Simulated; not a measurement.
**C$_{2}$H$_{6}$OSi: molecular dynamics (part 1 of 4)**

C$_{2}$H$_{6}$OSi, computed with RKS LDA/def2-SVP.

It belongs to a series of runs on one base structure; here: dynamics from the highest image of the converged band.

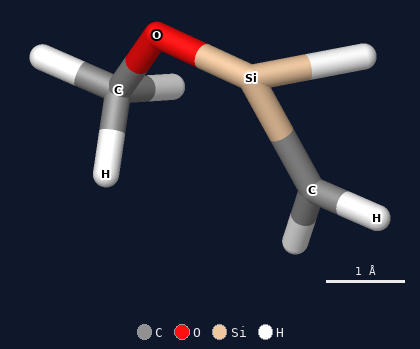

Figure 1. The starting structure (stick view, seen at a tilt). Bond lengths as drawn: C–H 1.11 to 1.12 Å, C–O 1.39 Å, C–Si 1.78 Å, H–Si 1.57 Å and O–Si 1.67 Å.

Key numbers

```csv
quantity,value
outcome,finished
mean temperature over the second half,1101 K
trajectory,"200 steps, 100 fs"
ensemble,nve
temperature in the input,300.0 K
time step,0.5 fs
potential energy (last step),−12022.7227 eV
mean-field energy (last step),−12022.7227 eV
largest force (length of the vector) (last step),2.330 eV/Å
hardware,"2 threads of INTEL XEON PLATINUM @ 2.10GHz (Emerald Rapids), 24 GiB of memory available, shared host"
wall time,1.7 min (CPU time 3.2 min)
peak memory,0.14 GiB
```

Remarks

So short a trajectory is not equilibrated.

Input file
```yaml
crystal:
  periodic: [false, false, false]
  atoms:
    - { symbol: C, position_ang: [-0.492382, 1.346452, -0.636553] }
    - { symbol: O, position_ang: [0.843935, 0.952322, -0.64789] }
    - { symbol: Si, position_ang: [1.444691, -0.323556, 0.246001] }
    - { symbol: C, position_ang: [0.122687, -1.310936, 0.924599] }
    - { symbol: H, position_ang: [-1.126119, 0.667265, -1.258267] }
    - { symbol: H, position_ang: [-0.932997, 1.353646, 0.391357] }
    - { symbol: H, position_ang: [-0.58319, 2.374534, -1.051479] }
    - { symbol: H, position_ang: [1.295255, -1.728408, -0.443334] }
    - { symbol: H, position_ang: [-0.981341, -1.18708, 0.992036] }
    - { symbol: H, position_ang: [0.492461, -2.195439, 1.486433] }
basis:
  gaussian: { orbitals: def2-SVP }
hamiltonian:
  xc: lda
md:
  timestep: 0.5
  n_steps: 200
  ensemble: nve
  temperature: 300.0
  initial_velocities: maxwell_boltzmann
  seed: 10280
```

Command:
```bash
dft run input.yaml --threads 2 --pin off --max-ram 3072MiB --backend cpu --events-out ev --progress --plain --runs-dir out
```

Output
```
Engine: dft, x86_64-unknown-linux-gnu
Functional definition: SPW92
  exchange = slater_x
  correlation = pw_c
1003 factors; their error is unknown
mean field evaluation 1: about -12004.9589 eV, gradient 8.0e1 eV
mean field evaluation 2: about -11954.5556 eV, gradient 1.5e2 eV
mean field evaluation 4: about -12021.0583 eV, gradient 1.8e1 eV
mean field evaluation 8: about -12021.6708 eV, gradient 1.1e-1 eV
mean field evaluation 16: about -12021.6157 eV, gradient 9.4e-4 eV
mean field -12021.61568739 eV, -441.7862279679 hartree, gradient 2.8e-5 eV, S^2 0.000000; 0 other end points of the search recorded, 0 dependent functions left out
the calculation of the forces begins
reference -12021.61571797 eV, -441.7862290917 hartree; 20, 20 occupied and 70, 70 virtual orbitals, 1003 factors
md step     0: t =     0.00 fs  T =   300.0 K  F+E_penalty+E_count = -12021.61568739 eV  E_kin = 0.310224 eV  conserved = -12021.30546340 eV  (30 SCF iters)
these checks for a lower state are left out or cut short: starts, cluster_reference, orbital_swaps, neighbouring_geometries, increment
1003 factors; their error is unknown
mean field -12021.61118643 eV, -441.7860625605 hartree, gradient 1.2e-5 eV, S^2 0.000000; 0 other end points of the search recorded, 0 dependent functions left out
the calculation of the forces begins
reference -12021.61121696 eV, -441.7860636824 hartree; 20, 20 occupied and 70, 70 virtual orbitals, 1003 factors
md step     1: t =     0.50 fs  T =   295.7 K  F+E_penalty+E_count = -12021.61118643 eV  E_kin = 0.305796 eV  conserved = -12021.30539085 eV  (32 SCF iters)
[... from here on the SCF iterations and repeated set-up lines of each step are left out, up to the last step ...]
md step     2: t =     1.00 fs  T =   283.6 K  F+E_penalty+E_count = -12021.59852013 eV  E_kin = 0.293290 eV  conserved = -12021.30522995 eV  (31 SCF iters)
md step     3: t =     1.50 fs  T =   266.1 K  F+E_penalty+E_count = -12021.58017309 eV  E_kin = 0.275142 eV  conserved = -12021.30503089 eV  (32 SCF iters)
md step     4: t =     2.00 fs  T =   246.0 K  F+E_penalty+E_count = -12021.55926725 eV  E_kin = 0.254425 eV  conserved = -12021.30484257 eV  (32 SCF iters)
md step     5: t =     2.50 fs  T =   226.4 K  F+E_penalty+E_count = -12021.53878500 eV  E_kin = 0.234082 eV  conserved = -12021.30470268 eV  (32 SCF iters)
md step     6: t =     3.00 fs  T =   209.2 K  F+E_penalty+E_count = -12021.52096112 eV  E_kin = 0.216329 eV  conserved = -12021.30463252 eV  (32 SCF iters)
md step     7: t =     3.50 fs  T =   195.6 K  F+E_penalty+E_count = -12021.50693336 eV  E_kin = 0.202298 eV  conserved = -12021.30463581 eV  (32 SCF iters)
md step     8: t =     4.00 fs  T =   185.6 K  F+E_penalty+E_count = -12021.49667488 eV  E_kin = 0.191974 eV  conserved = -12021.30470092 eV  (32 SCF iters)
md step     9: t =     4.50 fs  T =   178.3 K  F+E_penalty+E_count = -12021.48918043 eV  E_kin = 0.184376 eV  conserved = -12021.30480415 eV  (31 SCF iters)
md step    10: t =     5.00 fs  T =   172.1 K  F+E_penalty+E_count = -12021.48285272 eV  E_kin = 0.177939 eV  conserved = -12021.30491337 eV  (32 SCF iters)
md step    11: t =     5.50 fs  T =   165.4 K  F+E_penalty+E_count = -12021.47602857 eV  E_kin = 0.171038 eV  conserved = -12021.30499094 eV  (31 SCF iters)
md step    12: t =     6.00 fs  T =   157.2 K  F+E_penalty+E_count = -12021.46758249 eV  E_kin = 0.162582 eV  conserved = -12021.30500015 eV  (31 SCF iters)
md step    13: t =     6.50 fs  T =   147.6 K  F+E_penalty+E_count = -12021.45750357 eV  E_kin = 0.152588 eV  conserved = -12021.30491508 eV  (31 SCF iters)
md step    14: t =     7.00 fs  T =   137.8 K  F+E_penalty+E_count = -12021.44726791 eV  E_kin = 0.142530 eV  conserved = -12021.30473830 eV  (31 SCF iters)
md step    15: t =     7.50 fs  T =   130.8 K  F+E_penalty+E_count = -12021.43975106 eV  E_kin = 0.135236 eV  conserved = -12021.30451468 eV  (32 SCF iters)
md step    16: t =     8.00 fs  T =   129.7 K  F+E_penalty+E_count = -12021.43849278 eV  E_kin = 0.134166 eV  conserved = -12021.30432667 eV  (32 SCF iters)
md step    17: t =     8.50 fs  T =   137.5 K  F+E_penalty+E_count = -12021.44641709 eV  E_kin = 0.142157 eV  conserved = -12021.30426055 eV  (32 SCF iters)
md step    18: t =     9.00 fs  T =   154.9 K  F+E_penalty+E_count = -12021.46452825 eV  E_kin = 0.160171 eV  conserved = -12021.30435754 eV  (30 SCF iters)
md step    19: t =     9.50 fs  T =   180.6 K  F+E_penalty+E_count = -12021.49130372 eV  E_kin = 0.186719 eV  conserved = -12021.30458460 eV  (31 SCF iters)
md step    20: t =    10.00 fs  T =   211.2 K  F+E_penalty+E_count = -12021.52320419 eV  E_kin = 0.218354 eV  conserved = -12021.30484979 eV  (30 SCF iters)
md step    21: t =    10.50 fs  T =   242.7 K  F+E_penalty+E_count = -12021.55607227 eV  E_kin = 0.251022 eV  conserved = -12021.30505064 eV  (30 SCF iters)
md step    22: t =    11.00 fs  T =   272.3 K  F+E_penalty+E_count = -12021.58670775 eV  E_kin = 0.281588 eV  conserved = -12021.30511954 eV  (30 SCF iters)
md step    23: t =    11.50 fs  T =   298.7 K  F+E_penalty+E_count = -12021.61393631 eV  E_kin = 0.308896 eV  conserved = -12021.30504066 eV  (30 SCF iters)
md step    24: t =    12.00 fs  T =   323.0 K  F+E_penalty+E_count = -12021.63889335 eV  E_kin = 0.334053 eV  conserved = -12021.30484019 eV  (31 SCF iters)
md step    25: t =    12.50 fs  T =   348.2 K  F+E_penalty+E_count = -12021.66464725 eV  E_kin = 0.360081 eV  conserved = -12021.30456637 eV  (31 SCF iters)
md step    26: t =    13.00 fs  T =   378.3 K  F+E_penalty+E_count = -12021.69546394 eV  E_kin = 0.391193 eV  conserved = -12021.30427054 eV  (29 SCF iters)
md step    27: t =    13.50 fs  T =   417.8 K  F+E_penalty+E_count = -12021.73599850 eV  E_kin = 0.432002 eV  conserved = -12021.30399677 eV  (29 SCF iters)
md step    28: t =    14.00 fs  T =   470.8 K  F+E_penalty+E_count = -12021.79059457 eV  E_kin = 0.486816 eV  conserved = -12021.30377893 eV  (29 SCF iters)
md step    29: t =    14.50 fs  T =   540.7 K  F+E_penalty+E_count = -12021.86276420 eV  E_kin = 0.559122 eV  conserved = -12021.30364171 eV  (30 SCF iters)
md step    30: t =    15.00 fs  T =   629.8 K  F+E_penalty+E_count = -12021.95483335 eV  E_kin = 0.651225 eV  conserved = -12021.30360864 eV  (30 SCF iters)
md step    31: t =    15.50 fs  T =   738.8 K  F+E_penalty+E_count = -12022.06764400 eV  E_kin = 0.763928 eV  conserved = -12021.30371606 eV  (30 SCF iters)
md step    32: t =    16.00 fs  T =   866.6 K  F+E_penalty+E_count = -12022.20011976 eV  E_kin = 0.896091 eV  conserved = -12021.30402912 eV  (30 SCF iters)
md step    33: t =    16.50 fs  T =  1009.4 K  F+E_penalty+E_count = -12022.34846240 eV  E_kin = 1.043808 eV  conserved = -12021.30465412 eV  (31 SCF iters)
md step    34: t =    17.00 fs  T =  1159.5 K  F+E_penalty+E_count = -12022.50479732 eV  E_kin = 1.199062 eV  conserved = -12021.30573520 eV  (31 SCF iters)
md step    35: t =    17.50 fs  T =  1303.5 K  F+E_penalty+E_count = -12022.65532661 eV  E_kin = 1.347917 eV  conserved = -12021.30740965 eV  (31 SCF iters)
md step    36: t =    18.00 fs  T =  1420.7 K  F+E_penalty+E_count = -12022.77874005 eV  E_kin = 1.469089 eV  conserved = -12021.30965061 eV  (31 SCF iters)
md step    37: t =    18.50 fs  T =  1484.7 K  F+E_penalty+E_count = -12022.84725481 eV  E_kin = 1.535336 eV  conserved = -12021.31191855 eV  (30 SCF iters)
md step    38: t =    19.00 fs  T =  1472.3 K  F+E_penalty+E_count = -12022.83518676 eV  E_kin = 1.522436 eV  conserved = -12021.31275117 eV  (28 SCF iters)
md step    39: t =    19.50 fs  T =  1382.5 K  F+E_penalty+E_count = -12022.73980283 eV  E_kin = 1.429635 eV  conserved = -12021.31016794 eV  (29 SCF iters)
md step    40: t =    20.00 fs  T =  1259.3 K  F+E_penalty+E_count = -12022.60638216 eV  E_kin = 1.302195 eV  conserved = -12021.30418692 eV  (30 SCF iters)
md step    41: t =    20.50 fs  T =  1183.1 K  F+E_penalty+E_count = -12022.52275530 eV  E_kin = 1.223387 eV  conserved = -12021.29936846 eV  (29 SCF iters)
md step    42: t =    21.00 fs  T =  1213.3 K  F+E_penalty+E_count = -12022.55549426 eV  E_kin = 1.254656 eV  conserved = -12021.30083840 eV  (29 SCF iters)
md step    43: t =    21.50 fs  T =  1331.4 K  F+E_penalty+E_count = -12022.68369152 eV  E_kin = 1.376725 eV  conserved = -12021.30696634 eV  (29 SCF iters)
md step    44: t =    22.00 fs  T =  1458.5 K  F+E_penalty+E_count = -12022.82007480 eV  E_kin = 1.508219 eV  conserved = -12021.31185562 eV  (30 SCF iters)
md step    45: t =    22.50 fs  T =  1524.8 K  F+E_penalty+E_count = -12022.88962569 eV  E_kin = 1.576789 eV  conserved = -12021.31283641 eV  (29 SCF iters)
md step    46: t =    23.00 fs  T =  1508.0 K  F+E_penalty+E_count = -12022.87049539 eV  E_kin = 1.559359 eV  conserved = -12021.31113633 eV  (30 SCF iters)
md step    47: t =    23.50 fs  T =  1424.1 K  F+E_penalty+E_count = -12022.78131053 eV  E_kin = 1.472605 eV  conserved = -12021.30870515 eV  (31 SCF iters)
md step    48: t =    24.00 fs  T =  1303.4 K  F+E_penalty+E_count = -12022.65441331 eV  E_kin = 1.347782 eV  conserved = -12021.30663170 eV  (31 SCF iters)
md step    49: t =    24.50 fs  T =  1173.9 K  F+E_penalty+E_count = -12022.51915279 eV  E_kin = 1.213938 eV  conserved = -12021.30521505 eV  (30 SCF iters)
md step    50: t =    25.00 fs  T =  1056.0 K  F+E_penalty+E_count = -12022.39636556 eV  E_kin = 1.091977 eV  conserved = -12021.30438875 eV  (30 SCF iters)
md step    51: t =    25.50 fs  T =   961.8 K  F+E_penalty+E_count = -12022.29861230 eV  E_kin = 0.994623 eV  conserved = -12021.30398916 eV  (30 SCF iters)
md step    52: t =    26.00 fs  T =   897.8 K  F+E_penalty+E_count = -12022.23223027 eV  E_kin = 0.928369 eV  conserved = -12021.30386086 eV  (30 SCF iters)
md step    53: t =    26.50 fs  T =   866.1 K  F+E_penalty+E_count = -12022.19949239 eV  E_kin = 0.895607 eV  conserved = -12021.30388510 eV  (31 SCF iters)
md step    54: t =    27.00 fs  T =   866.8 K  F+E_penalty+E_count = -12022.20033850 eV  E_kin = 0.896358 eV  conserved = -12021.30398083 eV  (31 SCF iters)
md step    55: t =    27.50 fs  T =   898.9 K  F+E_penalty+E_count = -12022.23359418 eV  E_kin = 0.929492 eV  conserved = -12021.30410216 eV  (31 SCF iters)
md step    56: t =    28.00 fs  T =   960.7 K  F+E_penalty+E_count = -12022.29767583 eV  E_kin = 0.993433 eV  conserved = -12021.30424268 eV  (31 SCF iters)
md step    57: t =    28.50 fs  T =  1050.4 K  F+E_penalty+E_count = -12022.39069537 eV  E_kin = 1.086239 eV  conserved = -12021.30445640 eV  (29 SCF iters)
md step    58: t =    29.00 fs  T =  1165.1 K  F+E_penalty+E_count = -12022.50967080 eV  E_kin = 1.204779 eV  conserved = -12021.30489216 eV  (31 SCF iters)
md step    59: t =    29.50 fs  T =  1298.3 K  F+E_penalty+E_count = -12022.64834235 eV  E_kin = 1.342503 eV  conserved = -12021.30583983 eV  (31 SCF iters)
md step    60: t =    30.00 fs  T =  1436.4 K  F+E_penalty+E_count = -12022.79306652 eV  E_kin = 1.485333 eV  conserved = -12021.30773383 eV  (31 SCF iters)
md step    61: t =    30.50 fs  T =  1553.1 K  F+E_penalty+E_count = -12022.91702485 eV  E_kin = 1.606021 eV  conserved = -12021.31100357 eV  (30 SCF iters)
md step    62: t =    31.00 fs  T =  1605.3 K  F+E_penalty+E_count = -12022.97555472 eV  E_kin = 1.660047 eV  conserved = -12021.31550748 eV  (31 SCF iters)
md step    63: t =    31.50 fs  T =  1539.7 K  F+E_penalty+E_count = -12022.91151063 eV  E_kin = 1.592170 eV  conserved = -12021.31934080 eV  (31 SCF iters)
md step    64: t =    32.00 fs  T =  1324.2 K  F+E_penalty+E_count = -12022.68724086 eV  E_kin = 1.369323 eV  conserved = -12021.31791806 eV  (31 SCF iters)
md step    65: t =    32.50 fs  T =  1007.9 K  F+E_penalty+E_count = -12022.34979167 eV  E_kin = 1.042250 eV  conserved = -12021.30754178 eV  (30 SCF iters)
md step    66: t =    33.00 fs  T =   748.7 K  F+E_penalty+E_count = -12022.06930064 eV  E_kin = 0.774200 eV  conserved = -12021.29510068 eV  (29 SCF iters)
md step    67: t =    33.50 fs  T =   708.3 K  F+E_penalty+E_count = -12022.02789995 eV  E_kin = 0.732409 eV  conserved = -12021.29549054 eV  (30 SCF iters)
md step    68: t =    34.00 fs  T =   881.7 K  F+E_penalty+E_count = -12022.21985712 eV  E_kin = 0.911707 eV  conserved = -12021.30814984 eV  (29 SCF iters)
md step    69: t =    34.50 fs  T =  1103.3 K  F+E_penalty+E_count = -12022.45891534 eV  E_kin = 1.140856 eV  conserved = -12021.31805885 eV  (30 SCF iters)
md step    70: t =    35.00 fs  T =  1220.4 K  F+E_penalty+E_count = -12022.58097283 eV  E_kin = 1.262009 eV  conserved = -12021.31896426 eV  (30 SCF iters)
md step    71: t =    35.50 fs  T =  1191.9 K  F+E_penalty+E_count = -12022.54723658 eV  E_kin = 1.232477 eV  conserved = -12021.31475998 eV  (29 SCF iters)
md step    72: t =    36.00 fs  T =  1056.3 K  F+E_penalty+E_count = -12022.40221132 eV  E_kin = 1.092271 eV  conserved = -12021.30994052 eV  (30 SCF iters)
md step    73: t =    36.50 fs  T =   872.9 K  F+E_penalty+E_count = -12022.20904962 eV  E_kin = 0.902659 eV  conserved = -12021.30639068 eV  (29 SCF iters)
md step    74: t =    37.00 fs  T =   689.8 K  F+E_penalty+E_count = -12022.01764257 eV  E_kin = 0.713312 eV  conserved = -12021.30433032 eV  (30 SCF iters)
md step    75: t =    37.50 fs  T =   536.4 K  F+E_penalty+E_count = -12021.85810340 eV  E_kin = 0.554697 eV  conserved = -12021.30340670 eV  (30 SCF iters)
md step    76: t =    38.00 fs  T =   426.6 K  F+E_penalty+E_count = -12021.74434304 eV  E_kin = 0.441154 eV  conserved = -12021.30318891 eV  (31 SCF iters)
md step    77: t =    38.50 fs  T =   364.1 K  F+E_penalty+E_count = -12021.67983346 eV  E_kin = 0.376519 eV  conserved = -12021.30331485 eV  (29 SCF iters)
md step    78: t =    39.00 fs  T =   347.4 K  F+E_penalty+E_count = -12021.66281276 eV  E_kin = 0.359283 eV  conserved = -12021.30352969 eV  (31 SCF iters)
md step    79: t =    39.50 fs  T =   373.6 K  F+E_penalty+E_count = -12021.69006960 eV  E_kin = 0.386370 eV  conserved = -12021.30369930 eV  (31 SCF iters)
md step    80: t =    40.00 fs  T =   440.2 K  F+E_penalty+E_count = -12021.75897665 eV  E_kin = 0.455159 eV  conserved = -12021.30381781 eV  (31 SCF iters)
md step    81: t =    40.50 fs  T =   545.0 K  F+E_penalty+E_count = -12021.86759358 eV  E_kin = 0.563577 eV  conserved = -12021.30401612 eV  (30 SCF iters)
md step    82: t =    41.00 fs  T =   684.8 K  F+E_penalty+E_count = -12022.01271926 eV  E_kin = 0.708152 eV  conserved = -12021.30456676 eV  (31 SCF iters)
md step    83: t =    41.50 fs  T =   851.0 K  F+E_penalty+E_count = -12022.18591609 eV  E_kin = 0.880052 eV  conserved = -12021.30586440 eV  (30 SCF iters)
md step    84: t =    42.00 fs  T =  1024.7 K  F+E_penalty+E_count = -12022.36798286 eV  E_kin = 1.059646 eV  conserved = -12021.30833698 eV  (30 SCF iters)
md step    85: t =    42.50 fs  T =  1171.4 K  F+E_penalty+E_count = -12022.52353587 eV  E_kin = 1.211361 eV  conserved = -12021.31217508 eV  (29 SCF iters)
md step    86: t =    43.00 fs  T =  1241.4 K  F+E_penalty+E_count = -12022.60030051 eV  E_kin = 1.283662 eV  conserved = -12021.31663882 eV  (29 SCF iters)
md step    87: t =    43.50 fs  T =  1184.1 K  F+E_penalty+E_count = -12022.54348561 eV  E_kin = 1.224505 eV  conserved = -12021.31898027 eV  (29 SCF iters)
md step    88: t =    44.00 fs  T =   990.2 K  F+E_penalty+E_count = -12022.33865539 eV  E_kin = 1.023947 eV  conserved = -12021.31470855 eV  (29 SCF iters)
md step    89: t =    44.50 fs  T =   742.9 K  F+E_penalty+E_count = -12022.07143980 eV  E_kin = 0.768218 eV  conserved = -12021.30322143 eV  (30 SCF iters)
md step    90: t =    45.00 fs  T =   605.2 K  F+E_penalty+E_count = -12021.92068835 eV  E_kin = 0.625849 eV  conserved = -12021.29483946 eV  (30 SCF iters)
md step    91: t =    45.50 fs  T =   684.3 K  F+E_penalty+E_count = -12022.00768061 eV  E_kin = 0.707647 eV  conserved = -12021.30003364 eV  (30 SCF iters)
md step    92: t =    46.00 fs  T =   915.0 K  F+E_penalty+E_count = -12022.25802385 eV  E_kin = 0.946155 eV  conserved = -12021.31186910 eV  (29 SCF iters)
md step    93: t =    46.50 fs  T =  1135.5 K  F+E_penalty+E_count = -12022.49217101 eV  E_kin = 1.174171 eV  conserved = -12021.31799974 eV  (29 SCF iters)
md step    94: t =    47.00 fs  T =  1239.7 K  F+E_penalty+E_count = -12022.59865699 eV  E_kin = 1.281965 eV  conserved = -12021.31669170 eV  (28 SCF iters)
md step    95: t =    47.50 fs  T =  1220.3 K  F+E_penalty+E_count = -12022.57423786 eV  E_kin = 1.261859 eV  conserved = -12021.31237926 eV  (29 SCF iters)
md step    96: t =    48.00 fs  T =  1121.8 K  F+E_penalty+E_count = -12022.46846048 eV  E_kin = 1.160002 eV  conserved = -12021.30845842 eV  (29 SCF iters)
md step    97: t =    48.50 fs  T =   993.0 K  F+E_penalty+E_count = -12022.33281216 eV  E_kin = 1.026804 eV  conserved = -12021.30600829 eV  (29 SCF iters)
md step    98: t =    49.00 fs  T =   866.8 K  F+E_penalty+E_count = -12022.20123935 eV  E_kin = 0.896371 eV  conserved = -12021.30486797 eV  (29 SCF iters)
md step    99: t =    49.50 fs  T =   759.7 K  F+E_penalty+E_count = -12022.09009352 eV  E_kin = 0.785578 eV  conserved = -12021.30451507 eV  (29 SCF iters)
md step   100: t =    50.00 fs  T =   677.2 K  F+E_penalty+E_count = -12022.00469627 eV  E_kin = 0.700229 eV  conserved = -12021.30446699 eV  (30 SCF iters)
md step   101: t =    50.50 fs  T =   620.5 K  F+E_penalty+E_count = -12021.94606828 eV  E_kin = 0.641662 eV  conserved = -12021.30440636 eV  (31 SCF iters)
md step   102: t =    51.00 fs  T =   591.2 K  F+E_penalty+E_count = -12021.91551539 eV  E_kin = 0.611318 eV  conserved = -12021.30419692 eV  (31 SCF iters)
md step   103: t =    51.50 fs  T =   592.6 K  F+E_penalty+E_count = -12021.91662567 eV  E_kin = 0.612775 eV  conserved = -12021.30385039 eV  (30 SCF iters)
md step   104: t =    52.00 fs  T =   630.1 K  F+E_penalty+E_count = -12021.95502380 eV  E_kin = 0.651535 eV  conserved = -12021.30348891 eV  (30 SCF iters)
md step   105: t =    52.50 fs  T =   709.0 K  F+E_penalty+E_count = -12022.03646313 eV  E_kin = 0.733163 eV  conserved = -12021.30329963 eV  (30 SCF iters)
```
